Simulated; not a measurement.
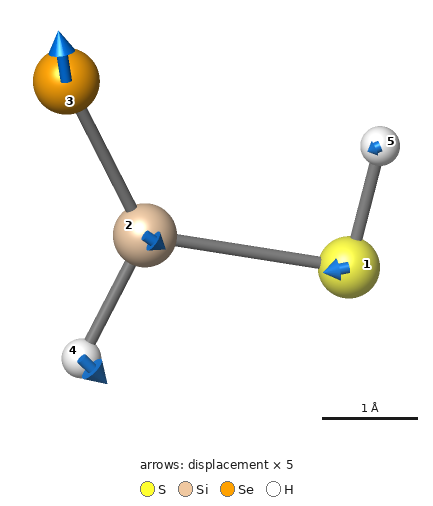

A relaxation of SiH$_{2}$SeS. The starting structure is drawn; blue arrows show the displacements, magnified 5 times. The two geometries are superimposed by the best rigid fit.

Style: ball-and-stick. Shown at a tilt.

The calculation used RKS PBE-D4/def2-SVP. Settings: force threshold 0.03 eV/Å; at most 250 steps.

**Atoms of which element are displaced furthest, and by how much?**

Selenium: up to 0.11 Å, against 0.08 Å for hydrogen.

**Describe the change and its energy.**

The energy falls by 10.3 kcal/mol in 4 geometry steps. The largest force component goes from 5.4 to 0.0091 eV/Å. The largest move after the best rigid fit is that of Se3, 0.11 Å. By element the largest moves are Se 0.11 Å, H 0.08 Å, S 0.06 Å, Si 0.06 Å. Among the contacts that change: Si2–Se3 1.939 → 2.098 Å, S1–Si2 2.235 → 2.131 Å, Si2–H4 1.483 → 1.502 Å, S1–H5 1.360 → 1.365 Å. Cost: 4.7 s on 2 threads of Intel Xeon @ 2.60GHz, with other jobs on the host.
